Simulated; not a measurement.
# Manganese, hcp under r²SCAN: from relaxation to bulk modulus

The plan for manganese in the hcp structure: relax it, solve it on a dense k-mesh, switch on spin-orbit coupling, then scale the cell to 7 volumes from 88 to 112 % of the relaxed one and try a fit of the equation of state. The k-meshes are 14×14×8 for the relaxation; 24×24×13 for the dense run; 15×15×8 for spin-orbit coupling; 16×16×9 for the volumes.

Method: DFT r2SCAN, plane waves (500 eV) with PAW, scalar-relativistic; PBE-made PAW files.

**1. Starting point**

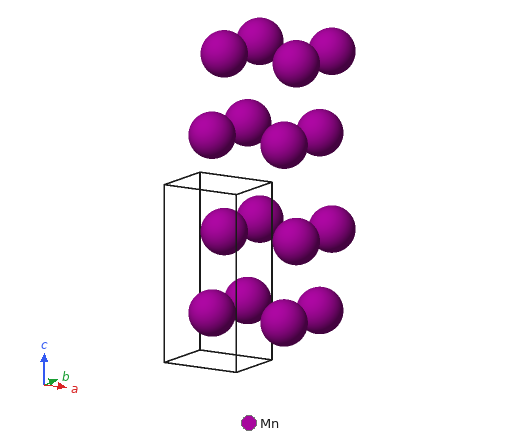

The structure, seen slightly off an axis (manganese purple). 2×2×2 cells are drawn. Any atoms on the faces are drawn again on the opposite ones.

As a file:

```xyz
2
Lattice="2.5518 0.0000 0.0000 -1.2759 2.2099 0.0000 0.0000 0.0000 4.1671" Properties=species:S:1:pos:R:3 pbc="T T T"
Mn    0.0000    1.4733    1.0418
Mn    1.2759    0.7366    3.1253
```

**2. Geometry optimisation**

input.yaml reads:

```yaml
crystal:
  lattice:
    - [2.5517868831, 0.0, 0.0]
    - [-1.2758934415, 2.2099122658, 0.0]
    - [0.0, 0.0, 4.1670679801]
  atoms:
    - { symbol: Mn, position: [0.3333333333, 0.6666666667, 0.25] }
    - { symbol: Mn, position: [0.6666666667, 0.3333333333, 0.75] }
hamiltonian:
  xc: r2scan
  pseudopotentials:
    kind: paw
    paw:
      Mn: "pseudopotentials/Mn.paw"
basis:
  ecutwfc: 500
  fft_grid_basis: typed
kpoints:
  mp_grid: { grid: [14, 14, 8], shift: [0, 0, 0] }
magnetization:
  spin_polarized: false
scf:
  occupations: { method: fermi_dirac, width: 0.1 }
relax:
  max_steps: 60
  f_tol: 0.01
  cell: {}
output:
  write_density: true
  write_potential: true
  elf: true
  volumetric_format: npy
```

Started as:

```console
dft run input.yaml --threads 1 --pin off --max-ram 3584MiB --backend cpu --events-out ev --progress --plain --runs-dir out
```

The log of the run:

```text
Engine: dft, x86_64-unknown-linux-gnu
Pseudopotentials: kind: paw
Pseudopotential: Mn, paw, valence charge 15, recommended cutoff 500 eV (meta_gga), <dir>
Functional definition: r2SCAN
  parameter k0 = 0.174
  parameter k1 = 0.065
  parameter a1 = 4.9479
  exchange = r2scan_x(k0 = k0, k1 = k1, a1 = a1)
  correlation = r2scan_c
Crystal: 2 atoms, lattice volume = 23.499 Å³
Basis set: ecut = 500 eV, 591 PW (Γ), exchange–correlation on 80×80×128 points (64 copies of the dense FFT grid, shifted against one another)
Bands: 19, of which v1, the nominal top of the filled ones, is band 15 counted from 1 (14 counted from 0)
Symmetry: 24 space group operations
Space group: P63/mmc (ITA 194), of the structure as read, at distance tolerance 2.9e-5 Å
k-points: 120 of 1568
Non-local potential: Mn, projectors of the file, l = 0: 3, l = 1: 2, l = 2: 3, l = 3: 1
PAW form: soft (Blöchl's): semilocal exchange-correlation on the pseudo side does not see the compensation charge
PAW frozen core: Mn, regenerated for the run's functional (the file was generated under x = pbe(κ = 0.804, μ = 0.2195149727645171), c = pbe(β = 0.06672455060314922))
PAW one-centre angular grid: Mn, 590 points (default); XC on 160 Gauss nodes
Initial density: superposition of atomic densities (neutral atoms: chi_scale 0, normalization atom), corrected by the library's trained network
Initial wavefunctions: pseudopotential atomic-orbital guess
Functional: x = r2scan, c = r2scan; τ floored in thin density (d = 2e-4 eV/Å³)
SCF iter   1: F=—  HF=-7806.642497 eV  |F-HF|=—  |Δ(HF+E_count)|=         —  Δρ=1.22e-2  dr2=2.10e-2  dr2_τ=6.24e-2  ethr=1.77e-3  ⟨swp⟩=3.9  Hψ=8245  notcnv=0
preconditioner: auto → none  [metal: Δε(μ)=0.014 eV  Ē_g=3.606 eV  σ=0.100 eV  W_gap=0.03  n_scr=2 (ndim 8)  ℏωp=28.7 eV  f_vac=0.000  D(μ)=2.92/eV (n_scr^D=36)  sad-step TF]
SCF iter   2: F=—  HF=-7806.705010 eV  |F-HF|=—  |Δ(HF+E_count)|=   6.25e-2  Δρ=6.89e-3  dr2=5.85e-3  dr2_τ=1.84e-4  ethr=7.01e-5  ⟨swp⟩=2.0  Hψ=5487  notcnv=0
SCF iter   3: F=—  HF=-7806.705124 eV  |F-HF|=—  |Δ(HF+E_count)|=   1.14e-4  Δρ=2.65e-3  dr2=6.10e-4  dr2_τ=3.47e-5  ethr=1.95e-5  ⟨swp⟩=2.0  Hψ=3514  notcnv=0
SCF iter   4: F=—  HF=-7806.705997 eV  |F-HF|=—  |Δ(HF+E_count)|=   8.73e-4  Δρ=1.14e-3  dr2=1.83e-4  dr2_τ=1.62e-6  ethr=2.03e-6  ⟨swp⟩=2.9  Hψ=4613  notcnv=0
SCF iter   5: F=—  HF=-7806.705981 eV  |F-HF|=—  |Δ(HF+E_count)|=   1.55e-5  Δρ=3.70e-4  dr2=1.99e-5  dr2_τ=4.10e-7  ethr=6.08e-7  ⟨swp⟩=2.1  Hψ=3058  notcnv=0
SCF iter   6: F=—  HF=-7806.705980 eV  |F-HF|=—  |Δ(HF+E_count)|=   1.75e-6  Δρ=5.11e-5  dr2=3.21e-7  dr2_τ=9.47e-9  ethr=6.62e-8  ⟨swp⟩=2.0  Hψ=3058  notcnv=0
SCF iter   7: F=-7806.705980 eV  HF=-7806.705980 eV  |F-HF|=1.55e-8  |Δ(HF+E_count)|=   3.17e-8  Δρ=1.24e-5  dr2=2.27e-8  dr2_τ=2.56e-10  ethr=3.33e-10  ⟨swp⟩=8.0  Hψ=15052  notcnv=0
SCF 1 converged in 7 iterations: F = -7806.705980 eV  dr2 = 2.27e-8
  Residual-converged pass: ⟨swp⟩=1.0  Hψ=2761  notcnv=0  max |occ|·‖R‖ = 7.0e-9 eV (tolerance 1.0e-8 eV)  dr2=2.27e-8  dr2_τ=2.56e-10  dr2_onsite=5.33e-9  max |Δocc| = 1.3e-10
relax step   1: F+E_penalty+E_count = -7806.70597969 eV  Δ(F+E_penalty+E_count) = +0.000e0 eV  max|allowed force component| = 9.252e-18 eV/Å  Δτ_max = 0.0000 Å  P = -28.296 GPa  Ω = 23.499 Å³  (7 SCF iters, dr2 threshold 1.00e-7 eV, accepted)
Crystal: 2 atoms, lattice volume = 21.299 Å³
Basis set: ecut = 500 eV, 549 PW (Γ), exchange–correlation on 80×80×128 points (64 copies of the dense FFT grid, shifted against one another)
Initial density: handed on by an earlier stage of this run
Initial wavefunctions: those handed on with the density
iter 1 solved again at ethr=2.85e-4 eV; its pass at ethr=3.10e-3 eV (dr2=8.55e-2 eV) is discarded
SCF iter   1: F=—  HF=-7806.697635 eV  |F-HF|=—  |Δ(HF+E_count)|=         —  Δρ=2.38e-2  dr2=8.52e-2  dr2_τ=2.12e-1  ethr=2.85e-4  ⟨swp⟩=1.0  Hψ=12065  notcnv=0
preconditioner: auto → none  [metal: Δε(μ)=0.038 eV  Ē_g=4.101 eV  σ=0.100 eV  W_gap=0.09  n_scr=2 (ndim 8)  ℏωp=30.1 eV  f_vac=0.000  D(μ)=2.50/eV (n_scr^D=34)]
SCF iter   2: F=—  HF=-7806.972839 eV  |F-HF|=—  |Δ(HF+E_count)|=   2.75e-1  Δρ=2.04e-2  dr2=5.23e-2  dr2_τ=5.86e-4  ethr=2.84e-4  ⟨swp⟩=2.0  Hψ=4550  notcnv=0
SCF iter   3: F=—  HF=-7806.958659 eV  |F-HF|=—  |Δ(HF+E_count)|=   1.42e-2  Δρ=2.46e-3  dr2=4.17e-4  dr2_τ=1.28e-5  ethr=1.74e-4  ⟨swp⟩=2.3  Hψ=4180  notcnv=0
SCF iter   4: F=—  HF=-7806.959008 eV  |F-HF|=—  |Δ(HF+E_count)|=   3.48e-4  Δρ=2.65e-4  dr2=9.24e-6  dr2_τ=8.30e-6  ethr=1.39e-6  ⟨swp⟩=2.0  Hψ=4624  notcnv=0
SCF iter   5: F=—  HF=-7806.959056 eV  |F-HF|=—  |Δ(HF+E_count)|=   4.83e-5  Δρ=4.53e-4  dr2=2.65e-5  dr2_τ=3.69e-7  ethr=3.08e-8  ⟨swp⟩=2.3  Hψ=4318  notcnv=0
SCF iter   6: F=—  HF=-7806.959054 eV  |F-HF|=—  |Δ(HF+E_count)|=   1.90e-6  Δρ=1.44e-4  dr2=2.67e-6  dr2_τ=4.21e-8  ethr=3.08e-8  ⟨swp⟩=2.0  Hψ=3197  notcnv=0
SCF iter   7: F=—  HF=-7806.959054 eV  |F-HF|=—  |Δ(HF+E_count)|=   2.44e-7  Δρ=6.05e-5  dr2=4.56e-7  dr2_τ=1.08e-8  ethr=8.89e-9  ⟨swp⟩=2.5  Hψ=3223  notcnv=0
SCF iter   8: F=-7806.959054 eV  HF=-7806.959054 eV  |F-HF|=3.93e-10  |Δ(HF+E_count)|=   1.10e-8  Δρ=1.96e-6  dr2=2.70e-10  dr2_τ=7.80e-11  ethr=6.67e-10  ⟨swp⟩=7.9  Hψ=14822  notcnv=0
SCF 2 converged in 8 iterations: F = -7806.959054 eV  dr2 = 2.70e-10
relax step   2: F+E_penalty+E_count = -7806.95905390 eV  Δ(F+E_penalty+E_count) = -2.531e-1 eV  max|allowed force component| = 1.503e-17 eV/Å  Δτ_max = 0.0000 Å  P = -6.321 GPa  Ω = 21.299 Å³  energy of the carried Pulay correction = +7.539e-4 eV  (8 SCF iters, dr2 threshold 2.00e-7 eV, accepted)
Crystal: 2 atoms, lattice volume = 20.740 Å³
iter 1 solved again at ethr=2.37e-5 eV; its pass at ethr=3.10e-3 eV (dr2=7.11e-3 eV) is discarded
SCF iter   1: F=—  HF=-7806.946210 eV  |F-HF|=—  |Δ(HF+E_count)|=         —  Δρ=6.98e-3  dr2=7.04e-3  dr2_τ=1.71e-2  ethr=2.37e-5  ⟨swp⟩=1.4  Hψ=11614  notcnv=0
preconditioner: auto → none  [metal: Δε(μ)=0.008 eV  Ē_g=4.156 eV  σ=0.100 eV  W_gap=0.02  n_scr=2 (ndim 8)  ℏωp=30.5 eV  f_vac=0.000  D(μ)=2.49/eV (n_scr^D=34)]
SCF iter   2: F=—  HF=-7806.969468 eV  |F-HF|=—  |Δ(HF+E_count)|=   2.33e-2  Δρ=6.53e-3  dr2=5.27e-3  dr2_τ=5.51e-5  ethr=2.35e-5  ⟨swp⟩=2.0  Hψ=4550  notcnv=0
SCF iter   3: F=—  HF=-7806.968065 eV  |F-HF|=—  |Δ(HF+E_count)|=   1.40e-3  Δρ=1.11e-3  dr2=1.07e-4  dr2_τ=2.45e-6  ethr=1.76e-5  ⟨swp⟩=2.0  Hψ=3530  notcnv=0
SCF iter   4: F=—  HF=-7806.968094 eV  |F-HF|=—  |Δ(HF+E_count)|=   2.93e-5  Δρ=2.10e-4  dr2=6.03e-6  dr2_τ=3.90e-7  ethr=3.56e-7  ⟨swp⟩=2.0  Hψ=3879  notcnv=0
SCF iter   5: F=—  HF=-7806.968098 eV  |F-HF|=—  |Δ(HF+E_count)|=   3.26e-6  Δρ=1.31e-4  dr2=2.08e-6  dr2_τ=1.56e-8  ethr=2.01e-8  ⟨swp⟩=2.0  Hψ=4141  notcnv=0
SCF iter   6: F=—  HF=-7806.968097 eV  |F-HF|=—  |Δ(HF+E_count)|=   1.98e-7  Δρ=8.29e-5  dr2=8.96e-7  dr2_τ=1.40e-8  ethr=6.93e-9  ⟨swp⟩=1.0  Hψ=2280  notcnv=0
SCF iter   7: F=-7806.968097 eV  HF=-7806.968097 eV  |F-HF|=9.87e-8  |Δ(HF+E_count)|=   1.23e-7  Δρ=3.37e-5  dr2=1.48e-7  dr2_τ=2.28e-9  ethr=6.67e-10  ⟨swp⟩=7.0  Hψ=15036  notcnv=0
SCF 3 converged in 7 iterations: F = -7806.968097 eV  dr2 = 1.48e-7
relax step   3: F+E_penalty+E_count = -7806.96809721 eV  Δ(F+E_penalty+E_count) = -9.043e-3 eV  max|allowed force component| = 2.429e-17 eV/Å  Δτ_max = 0.0000 Å  P = +1.569 GPa  Ω = 20.740 Å³  energy of the carried Pulay correction = +9.577e-4 eV  (7 SCF iters, dr2 threshold 2.00e-7 eV, accepted)
Crystal: 2 atoms, lattice volume = 20.848 Å³
iter 1 solved again at ethr=1.03e-6 eV; its pass at ethr=3.10e-3 eV (dr2=3.09e-4 eV) is discarded
SCF iter   1: F=—  HF=-7806.967718 eV  |F-HF|=—  |Δ(HF+E_count)|=         —  Δρ=1.48e-3  dr2=3.22e-4  dr2_τ=6.58e-4  ethr=1.03e-6  ⟨swp⟩=2.0  Hψ=11430  notcnv=0
preconditioner: auto → none  [metal: Δε(μ)=0.006 eV  Ē_g=4.092 eV  σ=0.100 eV  W_gap=0.01  n_scr=2 (ndim 8)  ℏωp=30.4 eV  f_vac=0.000  D(μ)=2.53/eV (n_scr^D=34)]
SCF iter   2: F=—  HF=-7806.968642 eV  |F-HF|=—  |Δ(HF+E_count)|=   9.24e-4  Δρ=1.45e-3  dr2=2.62e-4  dr2_τ=2.65e-6  ethr=1.03e-6  ⟨swp⟩=2.0  Hψ=4137  notcnv=0
SCF iter   3: F=—  HF=-7806.968569 eV  |F-HF|=—  |Δ(HF+E_count)|=   7.30e-5  Δρ=2.52e-4  dr2=6.05e-6  dr2_τ=1.22e-7  ethr=8.74e-7  ⟨swp⟩=2.0  Hψ=3081  notcnv=0
SCF iter   4: F=—  HF=-7806.968568 eV  |F-HF|=—  |Δ(HF+E_count)|=   9.98e-7  Δρ=5.06e-5  dr2=4.02e-7  dr2_τ=1.08e-8  ethr=2.02e-8  ⟨swp⟩=2.0  Hψ=3813  notcnv=0
SCF iter   5: F=-7806.968568 eV  HF=-7806.968568 eV  |F-HF|=7.20e-8  |Δ(HF+E_count)|=   8.38e-8  Δρ=3.01e-5  dr2=1.17e-7  dr2_τ=6.46e-10  ethr=6.67e-10  ⟨swp⟩=8.5  Hψ=16312  notcnv=0
SCF 4 converged in 5 iterations: F = -7806.968568 eV  dr2 = 1.17e-7
  Residual-converged pass: ⟨swp⟩=1.0  Hψ=2764  notcnv=0  max |occ|·‖R‖ = 7.1e-9 eV (tolerance 1.0e-8 eV)  dr2=1.17e-7  dr2_τ=6.46e-10  dr2_onsite=3.45e-8  max |Δocc| = 2.4e-10
relax step   4: F+E_penalty+E_count = -7806.96856829 eV  Δ(F+E_penalty+E_count) = -4.711e-4 eV  max|allowed force component| = 1.388e-17 eV/Å  Δτ_max = 0.0000 Å  P = -0.050 GPa  Ω = 20.848 Å³  energy of the carried Pulay correction = +9.179e-4 eV  (5 SCF iters, dr2 threshold 2.00e-7 eV, accepted)
Crystal: 2 atoms, lattice volume = 20.844 Å³
iter 1 solved again at ethr=4.04e-9 eV; its pass at ethr=3.10e-3 eV (dr2=1.21e-6 eV) is discarded
SCF iter   1: F=—  HF=-7806.968570 eV  |F-HF|=—  |Δ(HF+E_count)|=         —  Δρ=1.01e-4  dr2=1.25e-6  dr2_τ=2.20e-6  ethr=4.04e-9  ⟨swp⟩=2.0  Hψ=11286  notcnv=0
preconditioner: auto → none  [metal: Δε(μ)=0.005 eV  Ē_g=4.100 eV  σ=0.100 eV  W_gap=0.01  n_scr=2 (ndim 8)  ℏωp=30.4 eV  f_vac=0.000  D(μ)=2.53/eV (n_scr^D=34)]
SCF iter   2: F=—  HF=-7806.968572 eV  |F-HF|=—  |Δ(HF+E_count)|=   1.97e-6  Δρ=5.99e-5  dr2=3.96e-7  dr2_τ=8.14e-9  ethr=4.04e-9  ⟨swp⟩=2.0  Hψ=4081  notcnv=0
SCF iter   3: F=-7806.968572 eV  HF=-7806.968572 eV  |F-HF|=9.37e-9  |Δ(HF+E_count)|=   9.29e-8  Δρ=2.14e-5  dr2=2.13e-8  dr2_τ=1.23e-9  ethr=1.38e-10  ⟨swp⟩=6.2  Hψ=15671  notcnv=0
SCF 5 converged in 3 iterations: F = -7806.968572 eV  dr2 = 2.13e-8
relax step   5: F+E_penalty+E_count = -7806.96857182 eV  Δ(F+E_penalty+E_count) = -3.526e-6 eV  max|allowed force component| = 1.648e-17 eV/Å  Δτ_max = 0.0000 Å  P = +0.002 GPa  Ω = 20.844 Å³  energy of the carried Pulay correction = +9.192e-4 eV  (3 SCF iters, dr2 threshold 4.13e-8 eV, accepted)
Basis set: ecut = 500 eV, 549 PW (Γ), exchange–correlation on 72×72×120 points (64 copies of the dense FFT grid, shifted against one another)
Initial wavefunctions: pseudopotential atomic-orbital guess (no wavefunctions were taken with the density)
iter 1 solved again at ethr=1.07e-8 eV; its pass at ethr=3.10e-3 eV (dr2=3.20e-6 eV) is discarded
SCF iter   1: F=—  HF=-7806.968001 eV  |F-HF|=—  |Δ(HF+E_count)|=         —  Δρ=1.25e-4  dr2=6.56e-7  dr2_τ=1.32e-6  ethr=1.07e-8  ⟨swp⟩=3.9  Hψ=15901  notcnv=0
preconditioner: auto → none  [metal: Δε(μ)=0.005 eV  Ē_g=4.099 eV  σ=0.100 eV  W_gap=0.01  n_scr=2 (ndim 8)  ℏωp=30.4 eV  f_vac=0.000  D(μ)=2.53/eV (n_scr^D=34)]
SCF iter   2: F=—  HF=-7806.968002 eV  |F-HF|=—  |Δ(HF+E_count)|=   6.42e-7  Δρ=7.75e-5  dr2=4.19e-7  dr2_τ=2.22e-7  ethr=2.19e-9  ⟨swp⟩=2.9  Hψ=4246  notcnv=0
SCF iter   3: F=—  HF=-7806.968002 eV  |F-HF|=—  |Δ(HF+E_count)|=   3.76e-7  Δρ=6.87e-5  dr2=6.29e-7  dr2_τ=8.18e-9  ethr=1.40e-9  ⟨swp⟩=2.0  Hψ=4137  notcnv=0
SCF iter   4: F=—  HF=-7806.968002 eV  |F-HF|=—  |Δ(HF+E_count)|=   1.70e-7  Δρ=7.30e-6  dr2=1.78e-9  dr2_τ=1.94e-9  ethr=1.40e-9  ⟨swp⟩=3.0  Hψ=4503  notcnv=0
SCF iter   5: F=—  HF=-7806.968002 eV  |F-HF|=—  |Δ(HF+E_count)|=   5.67e-9  Δρ=1.96e-6  dr2=4.71e-10  dr2_τ=3.37e-11  ethr=5.94e-12  ⟨swp⟩=2.0  Hψ=4123  notcnv=0
SCF iter   6: F=-7806.968002 eV  HF=-7806.968002 eV  |F-HF|=9.09e-13  |Δ(HF+E_count)|=  4.27e-11  Δρ=2.60e-7  dr2=6.80e-12  dr2_τ=3.20e-13  ethr=1.00e-12  ⟨swp⟩=5.1  Hψ=11839  notcnv=0
SCF 6 converged in 6 iterations: F = -7806.968002 eV  dr2 = 6.80e-12
relax step   6: F+E_penalty+E_count = -7806.96800185 eV  Δ(F+E_penalty+E_count) = +5.700e-4 eV  max|allowed force component| = 1.937e-17 eV/Å  Δτ_max = 0.0000 Å  P = -0.035 GPa  Ω = 20.844 Å³  stress off target by 4.54e-2 GPa  SCF on the basis re-selected at this cell (its energy is not comparable with the rows above)  (6 SCF iters)
basis re-selected at this cell: Δ(F+E_penalty+E_count) = +5.700e-4 eV, ΔP = -0.037 GPa vs the last step (what re-selecting the basis moved, of the pressure what is left beyond the Pulay correction that the steps carried, after the strain that the cell walked since its last selection, with what the two solves' SCF thresholds leave and, on support functions, any second-order correction that the steps lacked; it is no measure of the basis error at this ecutwfc). The dense FFT grid was sized anew with the basis: this SCF ran on 18×18×30 points, the steps before it on 20×20×32, so part of this shift can come from that change (see relax.cell in the input reference). This SCF's stress stands 4.54e-2 GPa from its target on what of the cell is left free (relax.cell.stress_tol is 5.00e-2 GPa) and its largest allowed force component is 1.94e-17 eV/Å (relax.f_tol is 1.00e-2 eV/Å): within both
SCF converged after 6 iterations
Free energy (F): -7806.968002 eV
Harris-Foulkes:  -7806.968002 eV  (|F-HF|=9.09e-13)
Internal energy: -7806.882974 eV  (E = F + TS)
E sigma→0 (E₀):  -7806.925488 eV
Entropy (-TS):   -0.085028 eV (-42.514 meV/atom)
Fermi energy:    20.807279 eV
--- Per-component energies (eV) ---
  E_band       = -333.096499
  E_kinetic    = 619.108476
  E_local      = -3056.605590  (includes V_loc(G=0)·N_el)
  E_nonlocal   = 473.823117
  E_hartree    = 1276.629748
  E_xc         = -224.489754
  E_vxc        = -331.222312  (∫ρ·V_xc dr)
  E_paw        = -2610.933857  (= ΣΔE_a)
  E_vpaw       = -614.350724  (= ΣTr[D̂ρ^β])
  E_aug_tail   = -0.000008  (compensation charges beyond the density's cutoff)
  E_vtau       = 22.891200  (kinetic-family band-sum trace: ∫τ·v_τ [+ j·A + Jᵃ·Aᵃ] dr)
  E_ewald      = -4283.849019
  E_core_change = -0.566086  (= ΣΔE_core)
  E_smearing   = -0.085028  (= −TS)
  E_closure    = -0.000000  (closes the sum)
  Σ components = -7806.968002   (vs F -7806.968002, Δ=0.00e0)
--- Forces (eV/Å), atoms counted from 1 ---
  atom   1  Mn     0.00000000     0.00000000     0.00000000
  atom   2  Mn    -0.00000000    -0.00000000    -0.00000000
  max |Σ_I F_I| component: 1.16e-18 eV/Å
--- Stress (GPa, compression-positive) ---
       -0.030195      -0.000000      -0.000000
        0.000000      -0.030195       0.000000
       -0.000000      -0.000000      -0.045426
  P = ⅓ Tr σ = -0.0353 GPa (-0.353 kbar)
--- Band table (eV; the first three rows and the last of 120) ---
  k-point 0: bands = ["-61.4715", "-61.2844", "-29.2899", "-28.5260", "-28.5260", "-28.4089", "-28.4089", "-28.3987", "11.9127", "15.9601", "19.7261", "19.7895", "19.7895", "20.2963", "20.2963", "20.9035", "20.9035", "21.3447", "22.5813"]
  k-point 1: bands = ["-61.4645", "-61.2916", "-29.2571", "-28.5216", "-28.5216", "-28.4338", "-28.4133", "-28.4133", "12.0925", "15.9322", "19.6551", "19.7334", "19.7334", "20.2291", "20.2291", "20.8810", "21.0482", "21.0482", "22.5736"]
  k-point 2: bands = ["-61.4444", "-61.3120", "-29.1631", "-28.5331", "-28.5089", "-28.5089", "-28.4261", "-28.4261", "12.6147", "15.7663", "19.4649", "19.6494", "19.6494", "19.9460", "20.0616", "20.0616", "21.3830", "21.3830", "22.5229"]
  k-point 119: bands = ["-61.2462", "-61.2462", "-29.1147", "-29.1147", "-28.9029", "-28.9029", "-28.5559", "-28.5559", "17.4625", "17.4625", "18.1070", "18.1070", "19.0113", "19.0113", "20.8687", "20.8687", "22.6391", "22.6391", "28.5303"]
--- Relaxed structure (5 steps of the walk, 5 accepted, 1 SCFs on fresh bases) ---
  F+E_penalty+E_count = -7806.96800185 eV   max|allowed force component| = 1.937e-17 eV/Å   (the final SCF, on the basis selected at the relaxed cell)
  cell:  # Å, volume = 20.8443 Å³
    - [2.4570491021470584, -2.779581066820285e-11, -6.863224494817616e-34]
    - [-1.2285245510494573, 2.1278669408189965, 1.450369992538206e-34]
    - [-9.339704666745688e-34, -3.7358818666982753e-34, 3.9868346760744244]
  atoms:
    - { symbol: Mn, position: [0.3333333333333333, 0.6666666666666666, 0.25000000000000006] }
    - { symbol: Mn, position: [0.6666666666666667, 0.3333333333333333, 0.7500000000000001] }
```

Wall time 54 s (1 thread of Intel Xeon Platinum 8259CL at 2.50GHz (Skylake/Cascade Lake), shared host); peak memory 0.6 GiB.

Relaxation path:

```tsv
step	energy change (meV/atom)	largest force (eV/Å)	pressure (GPa)	volume (Å³/atom)
1	0.00	0.0000	-28.30	11.750
2	-126.54	0.0000	-6.32	10.650
3	-131.06	0.0000	1.57	10.370
4	-131.29	0.0000	-0.05	10.424
5	-131.30	0.0000	0.00	10.422
6	-131.01	0.0000	-0.04	10.422
```

Steps that repeat a cell are solved on a basis chosen anew, so their changes of energy are no gain of the relaxation.

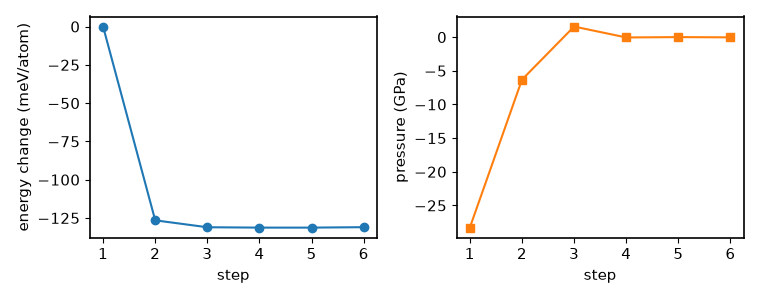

Energy and pressure over the accepted steps.

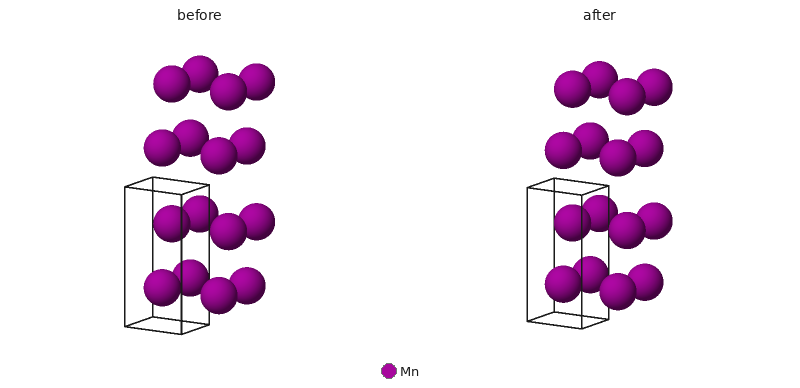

Before and after, at one scale. The cells drawn are those of the first picture.

The cell of the run, before and after:

|  | before | after | change |
| --- | --- | --- | --- |
| a (Å) | 2.552 | 2.457 | -3.7 % |
| b (Å) | 2.552 | 2.457 | -3.7 % |
| c (Å) | 4.167 | 3.987 | -4.3 % |
| volume (Å³/atom) | 11.750 | 10.422 | -11.3 % |
| shortest distance (Å) | 2.552 | 2.447 | -4.1 % |
| space group (spins left aside) | P6_3/mmc | P6_3/mmc | same |

[end of part 1 of 2]
